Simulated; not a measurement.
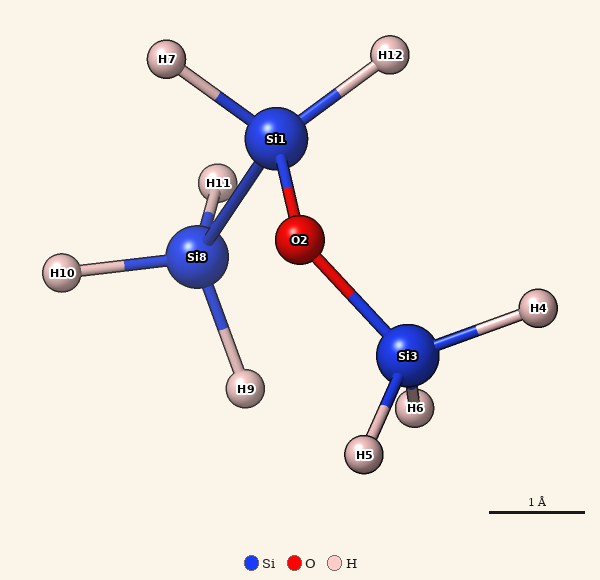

Fig. 1: The input geometry (ball-and-stick view, seen at a tilt; atoms are numbered from 1 in the order of the input). Bond lengths as drawn: H–Si 1.46 to 1.52 Å, O–Si 1.67 to 1.68 Å and Si–Si 2.39 Å.

## Molecular dynamics of Si$_{3}$H$_{8}$O (part 1 of 3)

System: Si$_{3}$H$_{8}$O.
Method: RKS PBE-D4/6-31G*.

It belongs to a series of runs on one base structure; here: dynamics from the last frame of an earlier run. Figures and captions count atoms from 1; the log counts them from 0 in places.

Input file:
```yaml
crystal:
  periodic: [false, false, false]
  atoms:
    - { symbol: Si, position_ang: [0.109719, -0.135418, 0.113424] }
    - { symbol: O, position_ang: [-0.145893, -0.301076, 1.755896] }
    - { symbol: Si, position_ang: [-1.63165, -0.512965, 2.501091] }
    - { symbol: H, position_ang: [-2.096747, -1.96193, 2.471205] }
    - { symbol: H, position_ang: [-1.50267, -0.053769, 3.942384] }
    - { symbol: H, position_ang: [-2.614484, 0.327044, 1.74267] }
    - { symbol: H, position_ang: [1.544118, 0.132684, -0.103134] }
    - { symbol: Si, position_ang: [-0.867613, 1.937399, -0.557551] }
    - { symbol: H, position_ang: [-2.134604, 2.387612, 0.109252] }
    - { symbol: H, position_ang: [0.100247, 2.982073, -0.239945] }
    - { symbol: H, position_ang: [-1.090403, 1.903509, -2.019355] }
    - { symbol: H, position_ang: [-0.285325, -1.377373, -0.655139] }
basis:
  gaussian: { orbitals: "6-31G*" }
hamiltonian:
  xc: pbe
  dispersion: d4
md:
  timestep: 0.5
  n_steps: 150
  ensemble: nve
  temperature: 1000.0
  initial_velocities: maxwell_boltzmann
  seed: 623941
```

Hardware: 1 thread of Arm Neoverse V1, 24 GiB of memory available, shared host.

Launch command:
```bash
dft run input.yaml --threads 1 --pin off --max-ram 2048MiB --backend cpu --events-out ev --progress --plain --runs-dir out
```

Log:
```
Engine: dft, aarch64-unknown-linux-gnu
Functional definition: PBE
  parameter kappa = 0.804
  parameter beta = 0.06672455060314922
  exchange = pbe_x(kappa = kappa, mu = beta*pi^2/3)
  correlation = pbe_c(beta = beta)
1113 factors; their error is unknown
mean field evaluation 1: about -25789.4298 eV, gradient 5.5e1 eV
mean field evaluation 2: about -25752.2594 eV, gradient 1.4e2 eV
mean field evaluation 4: about -25794.9779 eV, gradient 4.4e0 eV
mean field evaluation 8: about -25795.0514 eV, gradient 6.2e-2 eV
mean field evaluation 16: about -25794.9445 eV, gradient 1.9e-5 eV
mean field -25794.94451284 eV, -947.9467264056 hartree, gradient 1.9e-5 eV, S^2 0.000000; 0 other end points of the search recorded, 0 dependent functions left out
the calculation of the forces begins
reference -25794.94455888 eV, -947.9467280975 hartree; 29, 29 occupied and 59, 59 virtual orbitals, 1113 factors
md step     0: t =     0.00 fs  T =  1000.0 K  F+E_penalty+E_count = -25795.22847852 eV  E_kin = 1.292600 eV  conserved = -25793.93587853 eV  (26 SCF iters)
these checks for a lower state are left out or cut short: starts, cluster_reference, orbital_swaps, neighbouring_geometries, increment
1113 factors; their error is unknown
mean field -25794.92964209 eV, -947.9461799155 hartree, gradient 2.5e-5 eV, S^2 0.000000; 0 other end points of the search recorded, 0 dependent functions left out
the calculation of the forces begins
reference -25794.92968816 eV, -947.9461816085 hartree; 29, 29 occupied and 59, 59 virtual orbitals, 1113 factors
md step     1: t =     0.50 fs  T =   988.6 K  F+E_penalty+E_count = -25795.21354326 eV  E_kin = 1.277923 eV  conserved = -25793.93562038 eV  (26 SCF iters, 3 dispersion substeps)
[... from here on the SCF iterations and repeated set-up lines of each step are left out, up to the last step ...]
md step     2: t =     1.00 fs  T =   950.2 K  F+E_penalty+E_count = -25795.16315739 eV  E_kin = 1.228215 eV  conserved = -25793.93494194 eV  (27 SCF iters, 3 dispersion substeps)
md step     3: t =     1.50 fs  T =   892.3 K  F+E_penalty+E_count = -25795.08745891 eV  E_kin = 1.153438 eV  conserved = -25793.93402080 eV  (27 SCF iters, 3 dispersion substeps)
md step     4: t =     2.00 fs  T =   825.7 K  F+E_penalty+E_count = -25795.00038140 eV  E_kin = 1.067298 eV  conserved = -25793.93308296 eV  (27 SCF iters, 3 dispersion substeps)
md step     5: t =     2.50 fs  T =   761.1 K  F+E_penalty+E_count = -25794.91620732 eV  E_kin = 0.983862 eV  conserved = -25793.93234499 eV  (27 SCF iters, 3 dispersion substeps)
md step     6: t =     3.00 fs  T =   707.3 K  F+E_penalty+E_count = -25794.84625679 eV  E_kin = 0.914307 eV  conserved = -25793.93194983 eV  (28 SCF iters, 3 dispersion substeps)
md step     7: t =     3.50 fs  T =   669.0 K  F+E_penalty+E_count = -25794.79667223 eV  E_kin = 0.864748 eV  conserved = -25793.93192384 eV  (27 SCF iters, 3 dispersion substeps)
md step     8: t =     4.00 fs  T =   646.6 K  F+E_penalty+E_count = -25794.76794680 eV  E_kin = 0.835765 eV  conserved = -25793.93218185 eV  (28 SCF iters, 3 dispersion substeps)
md step     9: t =     4.50 fs  T =   637.1 K  F+E_penalty+E_count = -25794.75614306 eV  E_kin = 0.823566 eV  conserved = -25793.93257665 eV  (25 SCF iters, 3 dispersion substeps)
md step    10: t =     5.00 fs  T =   636.0 K  F+E_penalty+E_count = -25794.75507027 eV  E_kin = 0.822103 eV  conserved = -25793.93296718 eV  (27 SCF iters, 3 dispersion substeps)
md step    11: t =     5.50 fs  T =   638.4 K  F+E_penalty+E_count = -25794.75844429 eV  E_kin = 0.825183 eV  conserved = -25793.93326158 eV  (27 SCF iters, 3 dispersion substeps)
md step    12: t =     6.00 fs  T =   640.5 K  F+E_penalty+E_count = -25794.76135745 eV  E_kin = 0.827930 eV  conserved = -25793.93342790 eV  (27 SCF iters, 3 dispersion substeps)
md step    13: t =     6.50 fs  T =   640.1 K  F+E_penalty+E_count = -25794.76086834 eV  E_kin = 0.827391 eV  conserved = -25793.93347730 eV  (27 SCF iters, 3 dispersion substeps)
md step    14: t =     7.00 fs  T =   636.3 K  F+E_penalty+E_count = -25794.75589838 eV  E_kin = 0.822454 eV  conserved = -25793.93344458 eV  (24 SCF iters, 3 dispersion substeps)
md step    15: t =     7.50 fs  T =   629.2 K  F+E_penalty+E_count = -25794.74673727 eV  E_kin = 0.813366 eV  conserved = -25793.93337139 eV  (24 SCF iters, 3 dispersion substeps)
md step    16: t =     8.00 fs  T =   619.8 K  F+E_penalty+E_count = -25794.73442681 eV  E_kin = 0.801132 eV  conserved = -25793.93329475 eV  (25 SCF iters, 3 dispersion substeps)
md step    17: t =     8.50 fs  T =   608.8 K  F+E_penalty+E_count = -25794.72019562 eV  E_kin = 0.786950 eV  conserved = -25793.93324559 eV  (25 SCF iters, 3 dispersion substeps)
md step    18: t =     9.00 fs  T =   597.1 K  F+E_penalty+E_count = -25794.70501686 eV  E_kin = 0.771777 eV  conserved = -25793.93324015 eV  (24 SCF iters, 3 dispersion substeps)
md step    19: t =     9.50 fs  T =   584.9 K  F+E_penalty+E_count = -25794.68936391 eV  E_kin = 0.756087 eV  conserved = -25793.93327720 eV  (27 SCF iters, 3 dispersion substeps)
md step    20: t =    10.00 fs  T =   572.4 K  F+E_penalty+E_count = -25794.67323472 eV  E_kin = 0.739903 eV  conserved = -25793.93333164 eV  (24 SCF iters, 3 dispersion substeps)
md step    21: t =    10.50 fs  T =   559.5 K  F+E_penalty+E_count = -25794.65654142 eV  E_kin = 0.723190 eV  conserved = -25793.93335140 eV  (25 SCF iters, 3 dispersion substeps)
md step    22: t =    11.00 fs  T =   546.7 K  F+E_penalty+E_count = -25794.63988920 eV  E_kin = 0.706621 eV  conserved = -25793.93326789 eV  (25 SCF iters, 3 dispersion substeps)
md step    23: t =    11.50 fs  T =   535.8 K  F+E_penalty+E_count = -25794.62555749 eV  E_kin = 0.692532 eV  conserved = -25793.93302552 eV  (25 SCF iters, 3 dispersion substeps)
md step    24: t =    12.00 fs  T =   530.4 K  F+E_penalty+E_count = -25794.61818644 eV  E_kin = 0.685547 eV  conserved = -25793.93263936 eV  (25 SCF iters, 3 dispersion substeps)
md step    25: t =    12.50 fs  T =   535.5 K  F+E_penalty+E_count = -25794.62437564 eV  E_kin = 0.692138 eV  conserved = -25793.93223808 eV  (25 SCF iters, 3 dispersion substeps)
md step    26: t =    13.00 fs  T =   555.9 K  F+E_penalty+E_count = -25794.65061315 eV  E_kin = 0.718568 eV  conserved = -25793.93204539 eV  (25 SCF iters, 3 dispersion substeps)
md step    27: t =    13.50 fs  T =   593.9 K  F+E_penalty+E_count = -25794.69990638 eV  E_kin = 0.767638 eV  conserved = -25793.93226790 eV  (24 SCF iters, 3 dispersion substeps)
md step    28: t =    14.00 fs  T =   646.6 K  F+E_penalty+E_count = -25794.76877464 eV  E_kin = 0.835823 eV  conserved = -25793.93295143 eV  (25 SCF iters, 3 dispersion substeps)
md step    29: t =    14.50 fs  T =   706.1 K  F+E_penalty+E_count = -25794.84666262 eV  E_kin = 0.912744 eV  conserved = -25793.93391870 eV  (25 SCF iters, 3 dispersion substeps)
md step    30: t =    15.00 fs  T =   761.1 K  F+E_penalty+E_count = -25794.91862353 eV  E_kin = 0.983772 eV  conserved = -25793.93485156 eV  (25 SCF iters, 3 dispersion substeps)
md step    31: t =    15.50 fs  T =   800.4 K  F+E_penalty+E_count = -25794.97009549 eV  E_kin = 1.034647 eV  conserved = -25793.93544831 eV  (25 SCF iters, 3 dispersion substeps)
md step    32: t =    16.00 fs  T =   816.9 K  F+E_penalty+E_count = -25794.99148791 eV  E_kin = 1.055943 eV  conserved = -25793.93554513 eV  (24 SCF iters, 3 dispersion substeps)
md step    33: t =    16.50 fs  T =   808.9 K  F+E_penalty+E_count = -25794.98076487 eV  E_kin = 1.045619 eV  conserved = -25793.93514542 eV  (25 SCF iters, 3 dispersion substeps)
md step    34: t =    17.00 fs  T =   780.7 K  F+E_penalty+E_count = -25794.94348012 eV  E_kin = 1.009089 eV  conserved = -25793.93439155 eV  (24 SCF iters, 3 dispersion substeps)
md step    35: t =    17.50 fs  T =   740.5 K  F+E_penalty+E_count = -25794.89066640 eV  E_kin = 0.957159 eV  conserved = -25793.93350764 eV  (24 SCF iters, 3 dispersion substeps)
md step    36: t =    18.00 fs  T =   698.3 K  F+E_penalty+E_count = -25794.83542179 eV  E_kin = 0.902684 eV  conserved = -25793.93273736 eV  (25 SCF iters, 3 dispersion substeps)
md step    37: t =    18.50 fs  T =   663.0 K  F+E_penalty+E_count = -25794.78920699 eV  E_kin = 0.856940 eV  conserved = -25793.93226735 eV  (24 SCF iters, 3 dispersion substeps)
md step    38: t =    19.00 fs  T =   639.7 K  F+E_penalty+E_count = -25794.75899509 eV  E_kin = 0.826827 eV  conserved = -25793.93216818 eV  (25 SCF iters, 3 dispersion substeps)
md step    39: t =    19.50 fs  T =   629.6 K  F+E_penalty+E_count = -25794.74615706 eV  E_kin = 0.813776 eV  conserved = -25793.93238151 eV  (25 SCF iters, 3 dispersion substeps)
md step    40: t =    20.00 fs  T =   630.1 K  F+E_penalty+E_count = -25794.74726986 eV  E_kin = 0.814504 eV  conserved = -25793.93276585 eV  (24 SCF iters, 3 dispersion substeps)
md step    41: t =    20.50 fs  T =   636.7 K  F+E_penalty+E_count = -25794.75620501 eV  E_kin = 0.823039 eV  conserved = -25793.93316601 eV  (26 SCF iters, 3 dispersion substeps)
md step    42: t =    21.00 fs  T =   644.4 K  F+E_penalty+E_count = -25794.76645967 eV  E_kin = 0.832986 eV  conserved = -25793.93347373 eV  (25 SCF iters, 3 dispersion substeps)
md step    43: t =    21.50 fs  T =   649.2 K  F+E_penalty+E_count = -25794.77286253 eV  E_kin = 0.839219 eV  conserved = -25793.93364384 eV  (24 SCF iters, 3 dispersion substeps)
md step    44: t =    22.00 fs  T =   648.8 K  F+E_penalty+E_count = -25794.77234509 eV  E_kin = 0.838663 eV  conserved = -25793.93368234 eV  (24 SCF iters, 3 dispersion substeps)
md step    45: t =    22.50 fs  T =   642.3 K  F+E_penalty+E_count = -25794.76392174 eV  E_kin = 0.830298 eV  conserved = -25793.93362381 eV  (25 SCF iters, 3 dispersion substeps)
md step    46: t =    23.00 fs  T =   630.3 K  F+E_penalty+E_count = -25794.74821378 eV  E_kin = 0.814704 eV  conserved = -25793.93350938 eV  (25 SCF iters, 3 dispersion substeps)
md step    47: t =    23.50 fs  T =   613.8 K  F+E_penalty+E_count = -25794.72683337 eV  E_kin = 0.793456 eV  conserved = -25793.93337691 eV  (25 SCF iters, 3 dispersion substeps)
md step    48: t =    24.00 fs  T =   594.6 K  F+E_penalty+E_count = -25794.70181039 eV  E_kin = 0.768555 eV  conserved = -25793.93325530 eV  (25 SCF iters, 3 dispersion substeps)
md step    49: t =    24.50 fs  T =   574.0 K  F+E_penalty+E_count = -25794.67514559 eV  E_kin = 0.741982 eV  conserved = -25793.93316402 eV  (25 SCF iters, 3 dispersion substeps)
md step    50: t =    25.00 fs  T =   553.5 K  F+E_penalty+E_count = -25794.64850892 eV  E_kin = 0.715398 eV  conserved = -25793.93311044 eV  (25 SCF iters, 3 dispersion substeps)
md step    51: t =    25.50 fs  T =   533.8 K  F+E_penalty+E_count = -25794.62311985 eV  E_kin = 0.690034 eV  conserved = -25793.93308586 eV  (25 SCF iters, 3 dispersion substeps)
md step    52: t =    26.00 fs  T =   515.9 K  F+E_penalty+E_count = -25794.59988265 eV  E_kin = 0.666823 eV  conserved = -25793.93305917 eV  (25 SCF iters, 3 dispersion substeps)
md step    53: t =    26.50 fs  T =   500.4 K  F+E_penalty+E_count = -25794.57984937 eV  E_kin = 0.646871 eV  conserved = -25793.93297793 eV  (25 SCF iters, 3 dispersion substeps)
md step    54: t =    27.00 fs  T =   489.1 K  F+E_penalty+E_count = -25794.56495575 eV  E_kin = 0.632164 eV  conserved = -25793.93279186 eV  (25 SCF iters, 3 dispersion substeps)
md step    55: t =    27.50 fs  T =   484.4 K  F+E_penalty+E_count = -25794.55868675 eV  E_kin = 0.626194 eV  conserved = -25793.93249240 eV  (25 SCF iters, 3 dispersion substeps)
md step    56: t =    28.00 fs  T =   490.4 K  F+E_penalty+E_count = -25794.56605869 eV  E_kin = 0.633898 eV  conserved = -25793.93216054 eV  (25 SCF iters, 3 dispersion substeps)
md step    57: t =    28.50 fs  T =   510.9 K  F+E_penalty+E_count = -25794.59229761 eV  E_kin = 0.660329 eV  conserved = -25793.93196882 eV  (25 SCF iters, 3 dispersion substeps)
md step    58: t =    29.00 fs  T =   547.8 K  F+E_penalty+E_count = -25794.64024784 eV  E_kin = 0.708139 eV  conserved = -25793.93210891 eV  (25 SCF iters, 3 dispersion substeps)
md step    59: t =    29.50 fs  T =   599.5 K  F+E_penalty+E_count = -25794.70762356 eV  E_kin = 0.774957 eV  conserved = -25793.93266671 eV  (25 SCF iters, 3 dispersion substeps)
md step    60: t =    30.00 fs  T =   659.4 K  F+E_penalty+E_count = -25794.78586611 eV  E_kin = 0.852326 eV  conserved = -25793.93354045 eV  (25 SCF iters, 3 dispersion substeps)
md step    61: t =    30.50 fs  T =   717.3 K  F+E_penalty+E_count = -25794.86171916 eV  E_kin = 0.927240 eV  conserved = -25793.93447929 eV  (25 SCF iters, 3 dispersion substeps)
md step    62: t =    31.00 fs  T =   762.6 K  F+E_penalty+E_count = -25794.92099677 eV  E_kin = 0.985796 eV  conserved = -25793.93520109 eV  (27 SCF iters, 3 dispersion substeps)
md step    63: t =    31.50 fs  T =   787.0 K  F+E_penalty+E_count = -25794.95281574 eV  E_kin = 1.017306 eV  conserved = -25793.93550992 eV  (25 SCF iters, 3 dispersion substeps)
md step    64: t =    32.00 fs  T =   787.0 K  F+E_penalty+E_count = -25794.95259556 eV  E_kin = 1.017254 eV  conserved = -25793.93534193 eV  (25 SCF iters, 3 dispersion substeps)
md step    65: t =    32.50 fs  T =   764.6 K  F+E_penalty+E_count = -25794.92307855 eV  E_kin = 0.988324 eV  conserved = -25793.93475449 eV  (25 SCF iters, 3 dispersion substeps)
md step    66: t =    33.00 fs  T =   726.9 K  F+E_penalty+E_count = -25794.87344671 eV  E_kin = 0.939543 eV  conserved = -25793.93390401 eV  (25 SCF iters, 3 dispersion substeps)
md step    67: t =    33.50 fs  T =   683.8 K  F+E_penalty+E_count = -25794.81690263 eV  E_kin = 0.883892 eV  conserved = -25793.93301046 eV  (27 SCF iters, 3 dispersion substeps)
md step    68: t =    34.00 fs  T =   645.9 K  F+E_penalty+E_count = -25794.76725707 eV  E_kin = 0.834949 eV  conserved = -25793.93230847 eV  (27 SCF iters, 3 dispersion substeps)
md step    69: t =    34.50 fs  T =   621.5 K  F+E_penalty+E_count = -25794.73532735 eV  E_kin = 0.803353 eV  conserved = -25793.93197426 eV  (27 SCF iters, 3 dispersion substeps)
md step    70: t =    35.00 fs  T =   614.4 K  F+E_penalty+E_count = -25794.72625442 eV  E_kin = 0.794198 eV  conserved = -25793.93205685 eV  (27 SCF iters, 3 dispersion substeps)
md step    71: t =    35.50 fs  T =   623.7 K  F+E_penalty+E_count = -25794.73872276 eV  E_kin = 0.806258 eV  conserved = -25793.93246495 eV  (27 SCF iters, 3 dispersion substeps)
md step    72: t =    36.00 fs  T =   644.6 K  F+E_penalty+E_count = -25794.76628809 eV  E_kin = 0.833269 eV  conserved = -25793.93301941 eV  (27 SCF iters, 3 dispersion substeps)
md step    73: t =    36.50 fs  T =   670.4 K  F+E_penalty+E_count = -25794.80006046 eV  E_kin = 0.866522 eV  conserved = -25793.93353887 eV  (27 SCF iters, 3 dispersion substeps)
md step    74: t =    37.00 fs  T =   694.4 K  F+E_penalty+E_count = -25794.83150323 eV  E_kin = 0.897601 eV  conserved = -25793.93390253 eV  (27 SCF iters, 3 dispersion substeps)
md step    75: t =    37.50 fs  T =   712.0 K  F+E_penalty+E_count = -25794.85437198 eV  E_kin = 0.920303 eV  conserved = -25793.93406941 eV  (27 SCF iters, 3 dispersion substeps)
md step    76: t =    38.00 fs  T =   720.6 K  F+E_penalty+E_count = -25794.86546328 eV  E_kin = 0.931404 eV  conserved = -25793.93405942 eV  (27 SCF iters, 3 dispersion substeps)
md step    77: t =    38.50 fs  T =   719.9 K  F+E_penalty+E_count = -25794.86440313 eV  E_kin = 0.930479 eV  conserved = -25793.93392387 eV  (27 SCF iters, 3 dispersion substeps)
md step    78: t =    39.00 fs  T =   711.1 K  F+E_penalty+E_count = -25794.85290584 eV  E_kin = 0.919184 eV  conserved = -25793.93372140 eV  (25 SCF iters, 3 dispersion substeps)
md step    79: t =    39.50 fs  T =   696.6 K  F+E_penalty+E_count = -25794.83387400 eV  E_kin = 0.900368 eV  conserved = -25793.93350594 eV  (25 SCF iters, 3 dispersion substeps)
md step    80: t =    40.00 fs  T =   678.7 K  F+E_penalty+E_count = -25794.81054997 eV  E_kin = 0.877227 eV  conserved = -25793.93332262 eV  (25 SCF iters, 3 dispersion substeps)
md step    81: t =    40.50 fs  T =   659.6 K  F+E_penalty+E_count = -25794.78579790 eV  E_kin = 0.852589 eV  conserved = -25793.93320845 eV  (25 SCF iters, 3 dispersion substeps)
md step    82: t =    41.00 fs  T =   640.8 K  F+E_penalty+E_count = -25794.76153582 eV  E_kin = 0.828350 eV  conserved = -25793.93318547 eV  (25 SCF iters, 3 dispersion substeps)
```

The PBE-D4/6-31G* dynamics run behind this (12 atoms in its input) took 9.3 min (wall time) on one thread of Arm Neoverse V1. The machine was shared, so the time is rough. The program was a development build.
